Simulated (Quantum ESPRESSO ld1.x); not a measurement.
# Atomic calculation for Th (charge +0.4)

- system: Th with charge +0.4 in the configuration [Rn] 6d2 7s1.6 (open shells shared over both j by 2j + 1).
- method: Dirac Kohn-Sham, PBE, spin-unpolarised, spherical densities, point nucleus (Quantum ESPRESSO ld1.x 7.5)

## The input
```
 &input
    zed=90.0,
    iswitch=1,
    rel=2,
    dft='PBE',
    config='[Rn] 6d2 7s1.6',
    rel_dist='average',
    verbosity='high',
    lsmall=.true.,
    prefix='ld1',
    max_out_wfc=37,
    file_charge='ld1.rho',
 /
```

Run as:
```bash
OMP_NUM_THREADS=1 ld1.x < ld1.in > ld1.out
```

## Log
```
     Program LD1 v.7.5 starts

     --------------------------- All-electron run ----------------------------

     dirac relativistic calculation

     atomic number is 90.00
     dft =PBE   lsd =0 sic =0 latt =0  beta=0.20 tr2=1.0E-14
     Exchange-correlation= PBE
                           (   1   4   3   4   0   0   0)
     mesh =2139 r(mesh) =  99.90206 a.u. xmin = -8.00 dx = 0.00800
     1 Ry =  13.60569312 eV, c = 137.03599908

     n l j   nl                  e(Ry)          e(Ha)          e(eV)
     Spin orbit split results
     1 0 0.5 1S 1( 2.00)   -8071.561725560   -4035.780862780-109819.1918613
     2 0 0.5 2S 1( 2.00)   -1495.157427714    -747.578713857 -20342.6531320
     2 1 0.5 2P 1( 2.00)   -1440.342953458    -720.171476729 -19596.8642166
     2 1 1.5 2P 1( 4.00)   -1187.883137728    -593.941568864 -16161.9734379
     3 0 0.5 3S 1( 2.00)    -374.755517964    -187.377758982  -5098.8085736
     3 1 0.5 3P 1( 2.00)    -349.941540499    -174.970770249  -4761.1972110
     3 1 1.5 3P 1( 4.00)    -292.115194369    -146.057597184  -3974.4296911
     4 0 0.5 4S 1( 2.00)     -94.325489261     -47.162744630  -1283.3636606
     4 1 0.5 4P 1( 2.00)     -83.238919473     -41.619459736  -1132.5231942
     4 1 1.5 4P 1( 4.00)     -68.336173742     -34.168086871   -929.7610091
     3 2 1.5 3D 1( 4.00)    -252.656533123    -126.328266562  -3437.5672552
     3 2 2.5 3D 1( 6.00)    -240.798346619    -120.399173309  -3276.2284086
     5 0 0.5 5S 1( 2.00)     -20.888446174     -10.444223087   -284.2017885
     5 1 0.5 5P 1( 2.00)     -16.674618805      -8.337309403   -226.8697464
     5 1 1.5 5P 1( 4.00)     -13.261830492      -6.630915246   -180.4363959
     4 2 1.5 4D 1( 4.00)     -50.629449433     -25.314724717   -688.8487520
     4 2 2.5 4D 1( 6.00)     -47.874869089     -23.937434544   -651.3707771
     6 0 0.5 6S 1( 2.00)      -3.521414819      -1.760707409    -47.9112894
     5 2 1.5 5D 1( 4.00)      -7.111280481      -3.555640240    -96.7538999
     5 2 2.5 5D 1( 6.00)      -6.609149525      -3.304574763    -89.9220602
     4 3 2.5 4F 1( 6.00)     -24.652855608     -12.326427804   -335.4191880
     4 3 3.5 4F 1( 8.00)     -23.950656741     -11.975328370   -325.8652857
     6 1 0.5 6P 1( 2.00)      -2.309268807      -1.154634403    -31.4192027
     6 1 1.5 6P 1( 4.00)      -1.733757615      -0.866878808    -23.5889741
     6 2 1.5 6D 1( 0.80)      -0.407342464      -0.203671232     -5.5421766
     6 2 2.5 6D 1( 1.20)      -0.367051363      -0.183525682     -4.9939882
     7 0 0.5 7S 1( 1.60)      -0.467856883      -0.233928441     -6.3655172
     Averaged results
     1 0     1S 1( 2.00)   -8071.561725560   -4035.780862780-109819.1918613
     2 0     2S 1( 2.00)   -1495.157427714    -747.578713857 -20342.6531320
     2 1     2P 1( 6.00)   -1272.036409638    -636.018204819 -17306.9370308
     3 0     3S 1( 2.00)    -374.755517964    -187.377758982  -5098.8085736
     3 1     3P 1( 6.00)    -311.390643079    -155.695321539  -4236.6855311
     4 0     4S 1( 2.00)     -94.325489261     -47.162744630  -1283.3636606
     4 1     4P 1( 6.00)     -73.303755652     -36.651877826   -997.3484042
     3 2     3D 1(10.00)    -245.541621220    -122.770810610  -3340.7639472
     5 0     5S 1( 2.00)     -20.888446174     -10.444223087   -284.2017885
     5 1     5P 1( 6.00)     -14.399426596      -7.199713298   -195.9141794
     4 2     4D 1(10.00)     -48.976701227     -24.488350613   -666.3619671
     6 0     6S 1( 2.00)      -3.521414819      -1.760707409    -47.9112894
     5 2     5D 1(10.00)      -6.810001907      -3.405000954    -92.6547961
     4 3     4F 1(14.00)     -24.251599112     -12.125799556   -329.9598153
     6 1     6P 1( 6.00)      -1.925594679      -0.962797340    -26.1990503
     6 2     6D 1( 2.00)      -0.383167804      -0.191583902     -5.2132636
     7 0     7S 1( 1.60)      -0.467856883      -0.233928441     -6.3655172

     final scf error:  6.5E-15 reached in  36 iterations

     Etot =  -53072.893677 Ry,  -26536.446839 Ha, -722093.504520 eV

     Ekin =   64378.760155 Ry,   32189.380078 Ha,  875917.654310 eV
     Encl = -136376.477992 Ry,  -68188.238996 Ha,-1855496.508757 eV
     Eh   =   19843.788450 Ry,    9921.894225 Ha,  269988.496052 eV
     Exc  =    -918.964290 Ry,    -459.482145 Ha,  -12503.146126 eV

     normalization and overlap integrals

     s(1S/1S) =  1.000000  <r> =   0.0141  <r2> =    0.0003  r(max) =   0.0085
     LC norm =  0.87872617 + SC norm =  0.12127383 =  1.00000000
     s(1S/2S) = -0.000000
     s(1S/3S) = -0.000000
     s(1S/4S) =  0.000000
     s(1S/5S) =  0.000000
     s(1S/6S) =  0.000000
     s(1S/7S) =  0.000000
     s(2S/2S) =  1.000000  <r> =   0.0584  <r2> =    0.0041  r(max) =   0.0500
     LC norm =  0.97155548 + SC norm =  0.02844452 =  1.00000000
     s(2S/3S) =  0.000000
     s(2S/4S) = -0.000000
     s(2S/5S) =  0.000000
     s(2S/6S) =  0.000000
     s(2S/7S) =  0.000000
     s(2P/2P) =  1.000000  <r> =   0.0475  <r2> =    0.0028  r(max) =   0.0366
     LC norm =  0.97145436 + SC norm =  0.02854564 =  1.00000000
     s(2P/3P) =  0.000000
     s(2P/4P) =  0.000000
     s(2P/5P) =  0.000000
     s(2P/6P) =  0.000000
     s(2P/2P) =  1.000000  <r> =   0.0574  <r2> =    0.0040  r(max) =   0.0447
     LC norm =  0.97566505 + SC norm =  0.02433495 =  1.00000000
     s(2P/3P) =  0.000000
     s(2P/4P) =  0.000000
     s(2P/5P) =  0.000000
     s(2P/6P) =  0.000000
     s(3S/3S) =  1.000000  <r> =   0.1520  <r2> =    0.0266  r(max) =   0.1414
     LC norm =  0.99027331 + SC norm =  0.00972669 =  1.00000000
     s(3S/4S) =  0.000000
     s(3S/5S) =  0.000000
     s(3S/6S) =  0.000000
     s(3S/7S) =  0.000000
     s(3P/3P) =  1.000000  <r> =   0.1430  <r2> =    0.0240  r(max) =   0.1316
     LC norm =  0.99032748 + SC norm =  0.00967252 =  1.00000000
     s(3P/4P) =  0.000000
     s(3P/5P) =  0.000000
     s(3P/6P) =  0.000000
     s(3P/3P) =  1.000000  <r> =   0.1610  <r2> =    0.0301  r(max) =   0.1484
     LC norm =  0.99156238 + SC norm =  0.00843762 =  1.00000000
     s(3P/4P) =  0.000000
     s(3P/5P) =  0.000000
     s(3P/6P) =  0.000000
     s(4S/4S) =  1.000000  <r> =   0.3314  <r2> =    0.1241  r(max) =   0.3148
     LC norm =  0.99650646 + SC norm =  0.00349354 =  1.00000000
     s(4S/5S) =  0.000000
     s(4S/6S) =  0.000000
     s(4S/7S) =  0.000000
     s(4P/4P) =  1.000000  <r> =   0.3303  <r2> =    0.1243  r(max) =   0.3123
     LC norm =  0.99660922 + SC norm =  0.00339078 =  1.00000000
     s(4P/5P) =  0.000000
     s(4P/6P) =  0.000000
     s(4P/4P) =  1.000000  <r> =   0.3663  <r2> =    0.1525  r(max) =   0.3465
     LC norm =  0.99708461 + SC norm =  0.00291539 =  1.00000000
     s(4P/5P) =  0.000000
     s(4P/6P) =  0.000000
     s(3D/3D) =  1.000000  <r> =   0.1390  <r2> =    0.0227  r(max) =   0.1149
     LC norm =  0.99167155 + SC norm =  0.00832845 =  1.00000000
     s(3D/4D) =  0.000000
     s(3D/5D) =  0.000000
     s(3D/6D) =  0.000000
     s(3D/3D) =  1.000000  <r> =   0.1443  <r2> =    0.0243  r(max) =   0.1186
     LC norm =  0.99198477 + SC norm =  0.00801523 =  1.00000000
     s(3D/4D) =  0.000000
     s(3D/5D) =  0.000000
     s(3D/6D) =  0.000000
     s(5S/5S) =  1.000000  <r> =   0.6980  <r2> =    0.5446  r(max) =   0.6625
     LC norm =  0.99890935 + SC norm =  0.00109065 =  1.00000000
     s(5S/6S) =  0.000000
     s(5S/7S) =  0.000000
     s(5P/5P) =  1.000000  <r> =   0.7288  <r2> =    0.5964  r(max) =   0.6840
     LC norm =  0.99900180 + SC norm =  0.00099820 =  1.00000000
     s(5P/6P) =  0.000000
     s(5P/5P) =  1.000000  <r> =   0.8078  <r2> =    0.7322  r(max) =   0.7529
     LC norm =  0.99915927 + SC norm =  0.00084073 =  1.00000000
     s(5P/6P) =  0.000000
     s(4D/4D) =  1.000000  <r> =   0.3643  <r2> =    0.1530  r(max) =   0.3329
     LC norm =  0.99729299 + SC norm =  0.00270701 =  1.00000000
     s(4D/5D) =  0.000000
     s(4D/6D) =  0.000000
     s(4D/4D) =  1.000000  <r> =   0.3753  <r2> =    0.1621  r(max) =   0.3438
     LC norm =  0.99740971 + SC norm =  0.00259029 =  1.00000000
     s(4D/5D) = -0.000000
     s(4D/6D) = -0.000000
     s(6S/6S) =  1.000000  <r> =   1.5376  <r2> =    2.6389  r(max) =   1.4165
     LC norm =  0.99973251 + SC norm =  0.00026749 =  1.00000000
     s(6S/7S) =  0.000000
     s(5D/5D) =  1.000000  <r> =   0.9136  <r2> =    0.9481  r(max) =   0.8222
     LC norm =  0.99934433 + SC norm =  0.00065567 =  1.00000000
     s(5D/6D) =  0.000000
     s(5D/5D) =  1.000000  <r> =   0.9419  <r2> =    1.0078  r(max) =   0.8421
     LC norm =  0.99937844 + SC norm =  0.00062156 =  1.00000000
     s(5D/6D) = -0.000000
     s(4F/4F) =  1.000000  <r> =   0.3676  <r2> =    0.1589  r(max) =   0.2953
     LC norm =  0.99775358 + SC norm =  0.00224642 =  1.00000000
     s(4F/4F) =  1.000000  <r> =   0.3732  <r2> =    0.1635  r(max) =   0.2977
     LC norm =  0.99780127 + SC norm =  0.00219873 =  1.00000000
     s(6P/6P) =  1.000000  <r> =   1.7198  <r2> =    3.3205  r(max) =   1.5468
     LC norm =  0.99978652 + SC norm =  0.00021348 =  1.00000000
     s(6P/6P) =  1.000000  <r> =   1.9444  <r2> =    4.2509  r(max) =   1.7301
     LC norm =  0.99983185 + SC norm =  0.00016815 =  1.00000000
     s(6D/6D) =  1.000000  <r> =   2.9697  <r2> =   10.2938  r(max) =   2.3636
     LC norm =  0.99992828 + SC norm =  0.00007172 =  1.00000000
     s(6D/6D) =  1.000000  <r> =   3.1187  <r2> =   11.3720  r(max) =   2.4601
     LC norm =  0.99993513 + SC norm =  0.00006487 =  1.00000000
     s(7S/7S) =  1.000000  <r> =   3.9491  <r2> =   17.5109  r(max) =   3.4701
     LC norm =  0.99995946 + SC norm =  0.00004054 =  1.00000000

     LC charge = 88.89358246 + SC charge =  0.70641754 = 89.60000000

     ------------------------ End of All-electron run ------------------------
```

## Orbitals

| orbital | occupation | energy (eV) | ⟨r⟩ (bohr) | outer maximum (bohr) |
| --- | --- | --- | --- | --- |
| 1s | 2 | −109819.2 | 0.01409 | 0.00850 |
| 2s | 2 | −20342.7 | 0.05842 | 0.0500 |
| 2p1/2 | 2 | −19596.9 | 0.04745 | 0.0366 |
| 2p3/2 | 4 | −16162.0 | 0.05741 | 0.0447 |
| 3s | 2 | −5098.8 | 0.1520 | 0.141 |
| 3p1/2 | 2 | −4761.2 | 0.1430 | 0.132 |
| 3p3/2 | 4 | −3974.4 | 0.1610 | 0.148 |
| 3d3/2 | 4 | −3437.6 | 0.1390 | 0.115 |
| 3d5/2 | 6 | −3276.2 | 0.1443 | 0.119 |
| 4s | 2 | −1283.4 | 0.3314 | 0.315 |
| 4p1/2 | 2 | −1132.5 | 0.3303 | 0.312 |
| 4p3/2 | 4 | −929.761 | 0.3663 | 0.346 |
| 4d3/2 | 4 | −688.849 | 0.3643 | 0.333 |
| 4d5/2 | 6 | −651.371 | 0.3753 | 0.344 |
| 4f5/2 | 6 | −335.419 | 0.3676 | 0.295 |
| 4f7/2 | 8 | −325.865 | 0.3732 | 0.298 |
| 5s | 2 | −284.202 | 0.6980 | 0.662 |
| 5p1/2 | 2 | −226.870 | 0.7288 | 0.684 |
| 5p3/2 | 4 | −180.436 | 0.8078 | 0.753 |
| 5d3/2 | 4 | −96.754 | 0.9136 | 0.822 |
| 5d5/2 | 6 | −89.922 | 0.9419 | 0.842 |
| 6s | 2 | −47.911 | 1.538 | 1.42 |
| 6p1/2 | 2 | −31.419 | 1.720 | 1.55 |
| 6p3/2 | 4 | −23.589 | 1.944 | 1.73 |
| 7s | 1.6 | −6.366 | 3.949 | 3.47 |
| 6d3/2 | 0.8 | −5.542 | 2.970 | 2.36 |
| 6d5/2 | 1.2 | −4.994 | 3.119 | 2.46 |

## Slater integrals of the outer shells (hartree)

| integral | value |
| --- | --- |
| F0(6d5/2,6d5/2) | 0.2907 |
| F2(6d5/2,6d5/2) | 0.1511 |
| F4(6d5/2,6d5/2) | 0.0996 |
| F0(6d5/2,6d3/2) | 0.2976 |
| F2(6d5/2,6d3/2) | 0.1547 |
| F4(6d5/2,6d3/2) | 0.1019 |
| G0(6d5/2,6d3/2) | 0.2964 |
| G2(6d5/2,6d3/2) | 0.1543 |
| G4(6d5/2,6d3/2) | 0.1018 |
| F0(6d5/2,7s1/2) | 0.2505 |
| G2(6d5/2,7s1/2) | 0.0990 |
| F0(6d5/2,6p3/2) | 0.3459 |
| F2(6d5/2,6p3/2) | 0.1584 |
| G1(6d5/2,6p3/2) | 0.1689 |

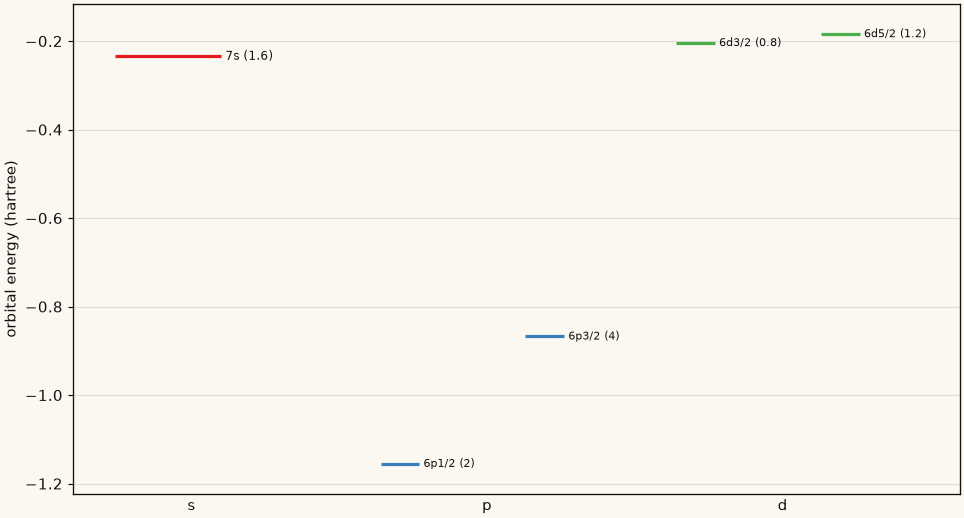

The outer levels are drawn (occupations in brackets, the lower j at the left of each column). The highest occupied level is 6d5/2 at −0.184 hartree. From the top down the occupied levels run 6d5/2 (−0.184 hartree), 6d3/2 (−0.204 hartree), 7s (−0.234 hartree), 6p3/2 (−0.867 hartree), 6p1/2 (−1.15 hartree). Spin-orbit splittings: 6d 0.0201 hartree, 6p 0.288 hartree.

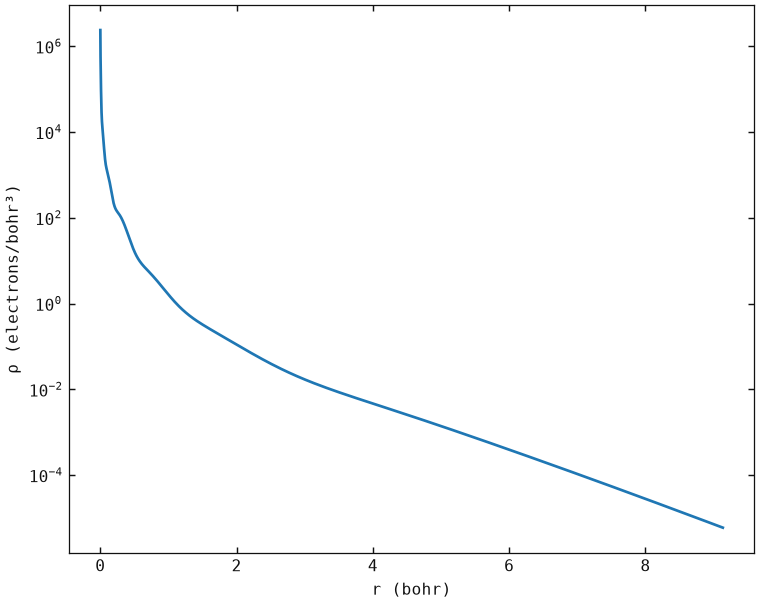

The electron density ρ(r) on a logarithmic scale. The density falls from 2.4×10⁶ electrons/bohr³ at the inner end (r = 0.00056 bohr) to 0.001 at r = 5.26 bohr, a common measure of the size of an atom or ion. The steps in the slope mark the shells; the radial density has its minima at 0.019, 0.077 and 0.22 bohr.

## Results in brief

- outcome: converged
- total energy: −26536.4468 hartree
- kinetic energy: 32189.3801 hartree
- electron–nucleus energy: −68188.2390 hartree
- Hartree energy: 9921.8942 hartree
- exchange–correlation energy: −459.482145 hartree
- radius at density 0.001 e/bohr³: 5.26 bohr
- SCF iterations: 36
- hardware: 1 CPU thread, shared host
- wall time: 1 s

Hardware: one thread of Intel Xeon at 2.6 GHz. The machine was shared with other jobs.
